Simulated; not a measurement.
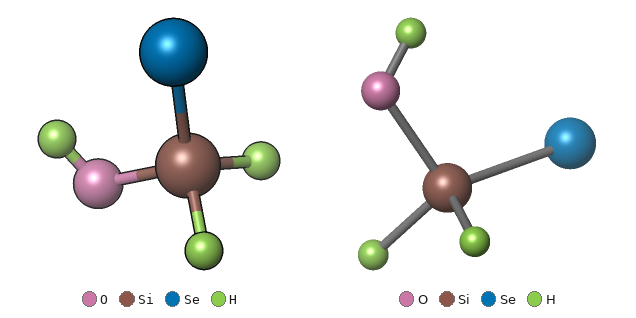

Both panels show the same species.

State: charge −1, singlet. The computed structure is the end point of a PBE0-D4/def2-TZVPD optimisation. No frequency run is at hand to confirm it as a minimum.

Give the formula.

Answer. H3OSeSi(-), 6 atoms: 3 hydrogen, 1 oxygen, 1 selenium and 1 silicon.

What is the point group of this geometry?

Answer. Cs.

How many atoms are distinct by symmetry?

Answer. 5: 1 O, 1 Si, 1 Se, 2 H, 1 H.

Count the bonded pairs by element.

Answer. 2 Si–H, 1 O–Si, 1 Se–Si, 1 O–H. Sticks follow a distance rule.

The PBE0-D4/def2-TZVPD run behind this (6 atoms in its input) needed 42 s of wall time on 2 threads of Arm Neoverse V1. The host was shared with other jobs. The program was a development build.
